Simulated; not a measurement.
Molecular dynamics, with input and output: GaNH₅ClO (part 1 of 4)

System: GaNH₅ClO.
Method: RKS LDA/def2-SVP.

It belongs to a series of runs on one base structure; here: dynamics from the highest image of the converged band. Figures and captions count atoms from 1; the log counts them from 0 in places.

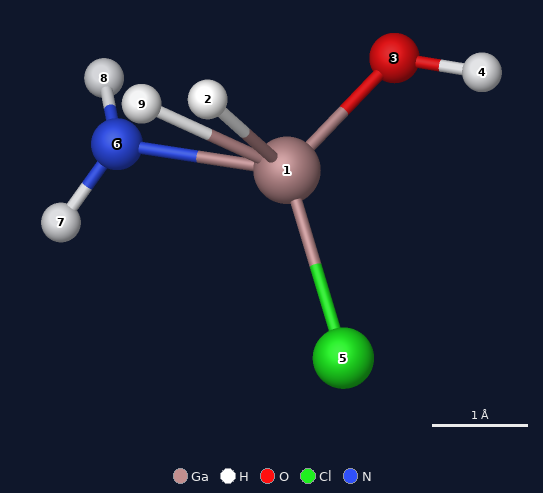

**Figure 1.** The structure as given in the input (ball-and-stick view, seen at a tilt; atoms are numbered from 1 in the order of the input). Sticks mark near contacts.

Input file
```yaml
crystal:
  periodic: [false, false, false]
  atoms:
    - { symbol: Ga, position_ang: [-0.052218, 0.388092, -0.048591] }
    - { symbol: H, position_ang: [-0.230717, -0.128062, 1.741648] }
    - { symbol: O, position_ang: [1.600595, 0.050623, -0.58219] }
    - { symbol: H, position_ang: [1.678867, -0.788652, -1.072521] }
    - { symbol: Cl, position_ang: [-1.770348, -0.365178, -1.073293] }
    - { symbol: "N", position_ang: [-0.201283, 2.055409, 0.865432] }
    - { symbol: H, position_ang: [-1.04872, 2.622657, 0.720522] }
    - { symbol: H, position_ang: [0.629248, 2.666224, 0.850934] }
    - { symbol: H, position_ang: [-0.250424, 0.860086, 1.742859] }
basis:
  gaussian: { orbitals: def2-SVP }
hamiltonian:
  xc: lda
md:
  timestep: 0.5
  n_steps: 200
  ensemble: nve
  temperature: 100.0
  initial_velocities: maxwell_boltzmann
  seed: 8105
```

Run on 2 threads of Intel Xeon (Sapphire Rapids), 32 GiB of memory available, shared host.

Command:
```bash
dft run input.yaml --threads 2 --pin off --max-ram 3072MiB --backend cpu --events-out ev --progress --plain --runs-dir out
```

The program's output
```
Engine: dft, x86_64-unknown-linux-gnu
Functional definition: SPW92
  exchange = slater_x
  correlation = pw_c
1155 factors; their error is unknown
mean field evaluation 1: about -68342.4990 eV, gradient 9.0e1 eV
mean field evaluation 2: about -68247.6020 eV, gradient 2.1e2 eV
mean field evaluation 4: about -68355.3649 eV, gradient 2.6e1 eV
mean field evaluation 8: about -68356.6597 eV, gradient 1.5e-1 eV
mean field evaluation 16: about -68356.6053 eV, gradient 4.1e-4 eV
mean field -68356.60528125 eV, -2512.0589103148 hartree, gradient 1.7e-5 eV, S^2 0.000000; 0 other end points of the search recorded, 0 dependent functions left out
the calculation of the forces begins
reference -68356.60531829 eV, -2512.0589116761 hartree; 34, 34 occupied and 69, 69 virtual orbitals, 1155 factors
md step     0: t =     0.00 fs  T =   100.0 K  F+E_penalty+E_count = -68356.60528125 eV  E_kin = 0.090482 eV  conserved = -68356.51479925 eV  (28 SCF iters)
these checks for a lower state are left out or cut short: starts, cluster_reference, orbital_swaps, neighbouring_geometries, increment
1155 factors; their error is unknown
mean field -68356.60346134 eV, -2512.0588434341 hartree, gradient 9.4e-6 eV, S^2 0.000000; 0 other end points of the search recorded, 0 dependent functions left out
the calculation of the forces begins
reference -68356.60349840 eV, -2512.0588447963 hartree; 34, 34 occupied and 69, 69 virtual orbitals, 1155 factors
md step     1: t =     0.50 fs  T =    98.0 K  F+E_penalty+E_count = -68356.60346134 eV  E_kin = 0.088707 eV  conserved = -68356.51475419 eV  (30 SCF iters)
[... from here on the SCF iterations and repeated set-up lines of each step are left out, up to the last step ...]
md step     2: t =     1.00 fs  T =    93.3 K  F+E_penalty+E_count = -68356.59906899 eV  E_kin = 0.084411 eV  conserved = -68356.51465759 eV  (30 SCF iters)
md step     3: t =     1.50 fs  T =    87.4 K  F+E_penalty+E_count = -68356.59359380 eV  E_kin = 0.079044 eV  conserved = -68356.51454969 eV  (30 SCF iters)
md step     4: t =     2.00 fs  T =    82.1 K  F+E_penalty+E_count = -68356.58871674 eV  E_kin = 0.074247 eV  conserved = -68356.51446947 eV  (30 SCF iters)
md step     5: t =     2.50 fs  T =    78.8 K  F+E_penalty+E_count = -68356.58569868 eV  E_kin = 0.071257 eV  conserved = -68356.51444202 eV  (30 SCF iters)
md step     6: t =     3.00 fs  T =    77.9 K  F+E_penalty+E_count = -68356.58497351 eV  E_kin = 0.070499 eV  conserved = -68356.51447444 eV  (30 SCF iters)
md step     7: t =     3.50 fs  T =    79.0 K  F+E_penalty+E_count = -68356.58603166 eV  E_kin = 0.071477 eV  conserved = -68356.51455490 eV  (30 SCF iters)
md step     8: t =     4.00 fs  T =    80.6 K  F+E_penalty+E_count = -68356.58761040 eV  E_kin = 0.072955 eV  conserved = -68356.51465545 eV  (31 SCF iters)
md step     9: t =     4.50 fs  T =    81.1 K  F+E_penalty+E_count = -68356.58814392 eV  E_kin = 0.073406 eV  conserved = -68356.51473820 eV  (31 SCF iters)
md step    10: t =     5.00 fs  T =    79.1 K  F+E_penalty+E_count = -68356.58636300 eV  E_kin = 0.071596 eV  conserved = -68356.51476689 eV  (31 SCF iters)
md step    11: t =     5.50 fs  T =    74.2 K  F+E_penalty+E_count = -68356.58185748 eV  E_kin = 0.067135 eV  conserved = -68356.51472227 eV  (31 SCF iters)
md step    12: t =     6.00 fs  T =    67.1 K  F+E_penalty+E_count = -68356.57536006 eV  E_kin = 0.060744 eV  conserved = -68356.51461577 eV  (31 SCF iters)
md step    13: t =     6.50 fs  T =    59.7 K  F+E_penalty+E_count = -68356.56854682 eV  E_kin = 0.054055 eV  conserved = -68356.51449221 eV  (30 SCF iters)
md step    14: t =     7.00 fs  T =    54.1 K  F+E_penalty+E_count = -68356.56333598 eV  E_kin = 0.048925 eV  conserved = -68356.51441144 eV  (30 SCF iters)
md step    15: t =     7.50 fs  T =    51.5 K  F+E_penalty+E_count = -68356.56097216 eV  E_kin = 0.046557 eV  conserved = -68356.51441537 eV  (31 SCF iters)
md step    16: t =     8.00 fs  T =    51.8 K  F+E_penalty+E_count = -68356.56139363 eV  E_kin = 0.046893 eV  conserved = -68356.51450076 eV  (31 SCF iters)
md step    17: t =     8.50 fs  T =    53.8 K  F+E_penalty+E_count = -68356.56327899 eV  E_kin = 0.048657 eV  conserved = -68356.51462177 eV  (31 SCF iters)
md step    18: t =     9.00 fs  T =    55.3 K  F+E_penalty+E_count = -68356.56474852 eV  E_kin = 0.050031 eV  conserved = -68356.51471726 eV  (29 SCF iters)
md step    19: t =     9.50 fs  T =    54.8 K  F+E_penalty+E_count = -68356.56429701 eV  E_kin = 0.049551 eV  conserved = -68356.51474566 eV  (31 SCF iters)
md step    20: t =    10.00 fs  T =    51.7 K  F+E_penalty+E_count = -68356.56144163 eV  E_kin = 0.046740 eV  conserved = -68356.51470186 eV  (31 SCF iters)
md step    21: t =    10.50 fs  T =    46.6 K  F+E_penalty+E_count = -68356.55682052 eV  E_kin = 0.042209 eV  conserved = -68356.51461174 eV  (31 SCF iters)
md step    22: t =    11.00 fs  T =    41.2 K  F+E_penalty+E_count = -68356.55180978 eV  E_kin = 0.037295 eV  conserved = -68356.51451440 eV  (32 SCF iters)
md step    23: t =    11.50 fs  T =    37.0 K  F+E_penalty+E_count = -68356.54791962 eV  E_kin = 0.033475 eV  conserved = -68356.51444511 eV  (32 SCF iters)
md step    24: t =    12.00 fs  T =    35.2 K  F+E_penalty+E_count = -68356.54623641 eV  E_kin = 0.031811 eV  conserved = -68356.51442505 eV  (31 SCF iters)
md step    25: t =    12.50 fs  T =    36.1 K  F+E_penalty+E_count = -68356.54708158 eV  E_kin = 0.032624 eV  conserved = -68356.51445749 eV  (31 SCF iters)
md step    26: t =    13.00 fs  T =    39.1 K  F+E_penalty+E_count = -68356.54995106 eV  E_kin = 0.035421 eV  conserved = -68356.51452989 eV  (31 SCF iters)
md step    27: t =    13.50 fs  T =    43.2 K  F+E_penalty+E_count = -68356.55371550 eV  E_kin = 0.039098 eV  conserved = -68356.51461746 eV  (31 SCF iters)
md step    28: t =    14.00 fs  T =    46.8 K  F+E_penalty+E_count = -68356.55701720 eV  E_kin = 0.042328 eV  conserved = -68356.51468931 eV  (31 SCF iters)
md step    29: t =    14.50 fs  T =    48.7 K  F+E_penalty+E_count = -68356.55876109 eV  E_kin = 0.044044 eV  conserved = -68356.51471686 eV  (31 SCF iters)
md step    30: t =    15.00 fs  T =    48.5 K  F+E_penalty+E_count = -68356.55855989 eV  E_kin = 0.043875 eV  conserved = -68356.51468449 eV  (31 SCF iters)
md step    31: t =    15.50 fs  T =    46.8 K  F+E_penalty+E_count = -68356.55696186 eV  E_kin = 0.042361 eV  conserved = -68356.51460039 eV  (31 SCF iters)
md step    32: t =    16.00 fs  T =    45.1 K  F+E_penalty+E_count = -68356.55530418 eV  E_kin = 0.040805 eV  conserved = -68356.51449947 eV  (31 SCF iters)
md step    33: t =    16.50 fs  T =    45.0 K  F+E_penalty+E_count = -68356.55516226 eV  E_kin = 0.040731 eV  conserved = -68356.51443083 eV  (31 SCF iters)
md step    34: t =    17.00 fs  T =    47.7 K  F+E_penalty+E_count = -68356.55759694 eV  E_kin = 0.043165 eV  conserved = -68356.51443160 eV  (32 SCF iters)
md step    35: t =    17.50 fs  T =    53.2 K  F+E_penalty+E_count = -68356.56259773 eV  E_kin = 0.048096 eV  conserved = -68356.51450199 eV  (31 SCF iters)
md step    36: t =    18.00 fs  T =    60.2 K  F+E_penalty+E_count = -68356.56907994 eV  E_kin = 0.054476 eV  conserved = -68356.51460438 eV  (31 SCF iters)
md step    37: t =    18.50 fs  T =    67.2 K  F+E_penalty+E_count = -68356.57545770 eV  E_kin = 0.060771 eV  conserved = -68356.51468632 eV  (29 SCF iters)
md step    38: t =    19.00 fs  T =    72.7 K  F+E_penalty+E_count = -68356.58044721 eV  E_kin = 0.065737 eV  conserved = -68356.51471004 eV  (31 SCF iters)
md step    39: t =    19.50 fs  T =    76.2 K  F+E_penalty+E_count = -68356.58364679 eV  E_kin = 0.068976 eV  conserved = -68356.51467052 eV  (31 SCF iters)
md step    40: t =    20.00 fs  T =    78.5 K  F+E_penalty+E_count = -68356.58563601 eV  E_kin = 0.071046 eV  conserved = -68356.51459010 eV  (31 SCF iters)
md step    41: t =    20.50 fs  T =    80.8 K  F+E_penalty+E_count = -68356.58765221 eV  E_kin = 0.073151 eV  conserved = -68356.51450094 eV  (31 SCF iters)
md step    42: t =    21.00 fs  T =    84.7 K  F+E_penalty+E_count = -68356.59108954 eV  E_kin = 0.076659 eV  conserved = -68356.51443092 eV  (31 SCF iters)
md step    43: t =    21.50 fs  T =    91.4 K  F+E_penalty+E_count = -68356.59705971 eV  E_kin = 0.082665 eV  conserved = -68356.51439467 eV  (31 SCF iters)
md step    44: t =    22.00 fs  T =   101.4 K  F+E_penalty+E_count = -68356.60615517 eV  E_kin = 0.091763 eV  conserved = -68356.51439225 eV  (32 SCF iters)
md step    45: t =    22.50 fs  T =   115.0 K  F+E_penalty+E_count = -68356.61843839 eV  E_kin = 0.104025 eV  conserved = -68356.51441326 eV  (32 SCF iters)
md step    46: t =    23.00 fs  T =   131.7 K  F+E_penalty+E_count = -68356.63360706 eV  E_kin = 0.119167 eV  conserved = -68356.51444042 eV  (32 SCF iters)
md step    47: t =    23.50 fs  T =   151.2 K  F+E_penalty+E_count = -68356.65127198 eV  E_kin = 0.136818 eV  conserved = -68356.51445396 eV  (32 SCF iters)
md step    48: t =    24.00 fs  T =   173.3 K  F+E_penalty+E_count = -68356.67128168 eV  E_kin = 0.156846 eV  conserved = -68356.51443543 eV  (32 SCF iters)
md step    49: t =    24.50 fs  T =   198.5 K  F+E_penalty+E_count = -68356.69401978 eV  E_kin = 0.179644 eV  conserved = -68356.51437545 eV  (32 SCF iters)
md step    50: t =    25.00 fs  T =   228.0 K  F+E_penalty+E_count = -68356.72055204 eV  E_kin = 0.206266 eV  conserved = -68356.51428567 eV  (32 SCF iters)
md step    51: t =    25.50 fs  T =   263.3 K  F+E_penalty+E_count = -68356.75245203 eV  E_kin = 0.238244 eV  conserved = -68356.51420807 eV  (30 SCF iters)
md step    52: t =    26.00 fs  T =   306.1 K  F+E_penalty+E_count = -68356.79117577 eV  E_kin = 0.276964 eV  conserved = -68356.51421217 eV  (30 SCF iters)
md step    53: t =    26.50 fs  T =   356.6 K  F+E_penalty+E_count = -68356.83704376 eV  E_kin = 0.322669 eV  conserved = -68356.51437474 eV  (31 SCF iters)
md step    54: t =    27.00 fs  T =   412.7 K  F+E_penalty+E_count = -68356.88816499 eV  E_kin = 0.373424 eV  conserved = -68356.51474105 eV  (30 SCF iters)
md step    55: t =    27.50 fs  T =   469.3 K  F+E_penalty+E_count = -68356.93987298 eV  E_kin = 0.424592 eV  conserved = -68356.51528065 eV  (30 SCF iters)
md step    56: t =    28.00 fs  T =   518.9 K  F+E_penalty+E_count = -68356.98532412 eV  E_kin = 0.469481 eV  conserved = -68356.51584330 eV  (29 SCF iters)
md step    57: t =    28.50 fs  T =   554.4 K  F+E_penalty+E_count = -68357.01782523 eV  E_kin = 0.501677 eV  conserved = -68356.51614823 eV  (30 SCF iters)
md step    58: t =    29.00 fs  T =   573.6 K  F+E_penalty+E_count = -68357.03487014 eV  E_kin = 0.518977 eV  conserved = -68356.51589346 eV  (30 SCF iters)
md step    59: t =    29.50 fs  T =   582.5 K  F+E_penalty+E_count = -68357.04210577 eV  E_kin = 0.527057 eV  conserved = -68356.51504844 eV  (30 SCF iters)
md step    60: t =    30.00 fs  T =   595.6 K  F+E_penalty+E_count = -68357.05307936 eV  E_kin = 0.538951 eV  conserved = -68356.51412869 eV  (29 SCF iters)
md step    61: t =    30.50 fs  T =   627.2 K  F+E_penalty+E_count = -68357.08143848 eV  E_kin = 0.567489 eV  conserved = -68356.51394929 eV  (29 SCF iters)
md step    62: t =    31.00 fs  T =   679.4 K  F+E_penalty+E_count = -68357.12956463 eV  E_kin = 0.614740 eV  conserved = -68356.51482464 eV  (29 SCF iters)
md step    63: t =    31.50 fs  T =   738.6 K  F+E_penalty+E_count = -68357.18446999 eV  E_kin = 0.668289 eV  conserved = -68356.51618083 eV  (29 SCF iters)
md step    64: t =    32.00 fs  T =   783.4 K  F+E_penalty+E_count = -68357.22600254 eV  E_kin = 0.708864 eV  conserved = -68356.51713842 eV  (29 SCF iters)
md step    65: t =    32.50 fs  T =   798.2 K  F+E_penalty+E_count = -68357.23946327 eV  E_kin = 0.722187 eV  conserved = -68356.51727677 eV  (29 SCF iters)
md step    66: t =    33.00 fs  T =   779.6 K  F+E_penalty+E_count = -68357.22212524 eV  E_kin = 0.705388 eV  conserved = -68356.51673746 eV  (29 SCF iters)
md step    67: t =    33.50 fs  T =   735.8 K  F+E_penalty+E_count = -68357.18165987 eV  E_kin = 0.665774 eV  conserved = -68356.51588606 eV  (29 SCF iters)
md step    68: t =    34.00 fs  T =   680.7 K  F+E_penalty+E_count = -68357.13091021 eV  E_kin = 0.615880 eV  conserved = -68356.51502996 eV  (29 SCF iters)
md step    69: t =    34.50 fs  T =   628.7 K  F+E_penalty+E_count = -68357.08316632 eV  E_kin = 0.568824 eV  conserved = -68356.51434239 eV  (29 SCF iters)
md step    70: t =    35.00 fs  T =   591.7 K  F+E_penalty+E_count = -68357.04931361 eV  E_kin = 0.535417 eV  conserved = -68356.51389641 eV  (30 SCF iters)
md step    71: t =    35.50 fs  T =   577.8 K  F+E_penalty+E_count = -68357.03648386 eV  E_kin = 0.522762 eV  conserved = -68356.51372206 eV  (29 SCF iters)
md step    72: t =    36.00 fs  T =   589.8 K  F+E_penalty+E_count = -68357.04745834 eV  E_kin = 0.533623 eV  conserved = -68356.51383535 eV  (30 SCF iters)
md step    73: t =    36.50 fs  T =   625.7 K  F+E_penalty+E_count = -68357.08037973 eV  E_kin = 0.566135 eV  conserved = -68356.51424440 eV  (30 SCF iters)
md step    74: t =    37.00 fs  T =   678.3 K  F+E_penalty+E_count = -68357.12868827 eV  E_kin = 0.613752 eV  conserved = -68356.51493626 eV  (30 SCF iters)
md step    75: t =    37.50 fs  T =   735.7 K  F+E_penalty+E_count = -68357.18150395 eV  E_kin = 0.665662 eV  conserved = -68356.51584157 eV  (30 SCF iters)
md step    76: t =    38.00 fs  T =   782.7 K  F+E_penalty+E_count = -68357.22499416 eV  E_kin = 0.708220 eV  conserved = -68356.51677428 eV  (29 SCF iters)
md step    77: t =    38.50 fs  T =   804.8 K  F+E_penalty+E_count = -68357.24558242 eV  E_kin = 0.728206 eV  conserved = -68356.51737630 eV  (30 SCF iters)
md step    78: t =    39.00 fs  T =   794.0 K  F+E_penalty+E_count = -68357.23562720 eV  E_kin = 0.718456 eV  conserved = -68356.51717147 eV  (30 SCF iters)
md step    79: t =    39.50 fs  T =   756.4 K  F+E_penalty+E_count = -68357.20030015 eV  E_kin = 0.684386 eV  conserved = -68356.51591378 eV  (30 SCF iters)
md step    80: t =    40.00 fs  T =   714.2 K  F+E_penalty+E_count = -68357.16035933 eV  E_kin = 0.646252 eV  conserved = -68356.51410775 eV  (30 SCF iters)
md step    81: t =    40.50 fs  T =   697.1 K  F+E_penalty+E_count = -68357.14373778 eV  E_kin = 0.630731 eV  conserved = -68356.51300687 eV  (29 SCF iters)
md step    82: t =    41.00 fs  T =   722.2 K  F+E_penalty+E_count = -68357.16703781 eV  E_kin = 0.653498 eV  conserved = -68356.51354022 eV  (29 SCF iters)
md step    83: t =    41.50 fs  T =   781.4 K  F+E_penalty+E_count = -68357.22231700 eV  E_kin = 0.707048 eV  conserved = -68356.51526909 eV  (29 SCF iters)
md step    84: t =    42.00 fs  T =   846.9 K  F+E_penalty+E_count = -68357.28323569 eV  E_kin = 0.766337 eV  conserved = -68356.51689862 eV  (30 SCF iters)
md step    85: t =    42.50 fs  T =   891.0 K  F+E_penalty+E_count = -68357.32376780 eV  E_kin = 0.806203 eV  conserved = -68356.51756517 eV  (30 SCF iters)
md step    86: t =    43.00 fs  T =   900.1 K  F+E_penalty+E_count = -68357.33165215 eV  E_kin = 0.814387 eV  conserved = -68356.51726486 eV  (30 SCF iters)
md step    87: t =    43.50 fs  T =   876.5 K  F+E_penalty+E_count = -68357.30954425 eV  E_kin = 0.793117 eV  conserved = -68356.51642757 eV  (30 SCF iters)
md step    88: t =    44.00 fs  T =   832.9 K  F+E_penalty+E_count = -68357.26912199 eV  E_kin = 0.753656 eV  conserved = -68356.51546613 eV  (30 SCF iters)
md step    89: t =    44.50 fs  T =   784.8 K  F+E_penalty+E_count = -68357.22475945 eV  E_kin = 0.710130 eV  conserved = -68356.51462942 eV  (30 SCF iters)
md step    90: t =    45.00 fs  T =   746.4 K  F+E_penalty+E_count = -68357.18937299 eV  E_kin = 0.675333 eV  conserved = -68356.51404029 eV  (30 SCF iters)
md step    91: t =    45.50 fs  T =   727.7 K  F+E_penalty+E_count = -68357.17219032 eV  E_kin = 0.658427 eV  conserved = -68356.51376350 eV  (30 SCF iters)
md step    92: t =    46.00 fs  T =   733.5 K  F+E_penalty+E_count = -68357.17753963 eV  E_kin = 0.663699 eV  conserved = -68356.51384111 eV  (30 SCF iters)
md step    93: t =    46.50 fs  T =   762.4 K  F+E_penalty+E_count = -68357.20412838 eV  E_kin = 0.689835 eV  conserved = -68356.51429380 eV  (30 SCF iters)
md step    94: t =    47.00 fs  T =   806.5 K  F+E_penalty+E_count = -68357.24479754 eV  E_kin = 0.729699 eV  conserved = -68356.51509889 eV  (30 SCF iters)
md step    95: t =    47.50 fs  T =   852.1 K  F+E_penalty+E_count = -68357.28715630 eV  E_kin = 0.771032 eV  conserved = -68356.51612444 eV  (30 SCF iters)
md step    96: t =    48.00 fs  T =   883.0 K  F+E_penalty+E_count = -68357.31599132 eV  E_kin = 0.798939 eV  conserved = -68356.51705267 eV  (29 SCF iters)
md step    97: t =    48.50 fs  T =   885.4 K  F+E_penalty+E_count = -68357.31851511 eV  E_kin = 0.801163 eV  conserved = -68356.51735213 eV  (30 SCF iters)
md step    98: t =    49.00 fs  T =   857.5 K  F+E_penalty+E_count = -68357.29242473 eV  E_kin = 0.775914 eV  conserved = -68356.51651113 eV  (30 SCF iters)
md step    99: t =    49.50 fs  T =   815.8 K  F+E_penalty+E_count = -68357.25277343 eV  E_kin = 0.738123 eV  conserved = -68356.51465005 eV  (29 SCF iters)
md step   100: t =    50.00 fs  T =   791.2 K  F+E_penalty+E_count = -68357.22884952 eV  E_kin = 0.715886 eV  conserved = -68356.51296367 eV  (30 SCF iters)
md step   101: t =    50.50 fs  T =   810.2 K  F+E_penalty+E_count = -68357.24601482 eV  E_kin = 0.733099 eV  conserved = -68356.51291594 eV  (29 SCF iters)
md step   102: t =    51.00 fs  T =   873.3 K  F+E_penalty+E_count = -68357.30484358 eV  E_kin = 0.790224 eV  conserved = -68356.51462000 eV  (29 SCF iters)
md step   103: t =    51.50 fs  T =   953.7 K  F+E_penalty+E_count = -68357.37959698 eV  E_kin = 0.862913 eV  conserved = -68356.51668443 eV  (29 SCF iters)
md step   104: t =    52.00 fs  T =  1017.1 K  F+E_penalty+E_count = -68357.43803429 eV  E_kin = 0.920257 eV  conserved = -68356.51777685 eV  (28 SCF iters)
md step   105: t =    52.50 fs  T =  1043.0 K  F+E_penalty+E_count = -68357.46140641 eV  E_kin = 0.943772 eV  conserved = -68356.51763461 eV  (28 SCF iters)
```

Timing: the LDA/def2-SVP dynamics run behind this (9 atoms in its input) took 2.5 min of wall time on 2 threads of Intel Xeon Platinum 8488C (Sapphire Rapids). The machine was shared with other jobs. The program was a development build.
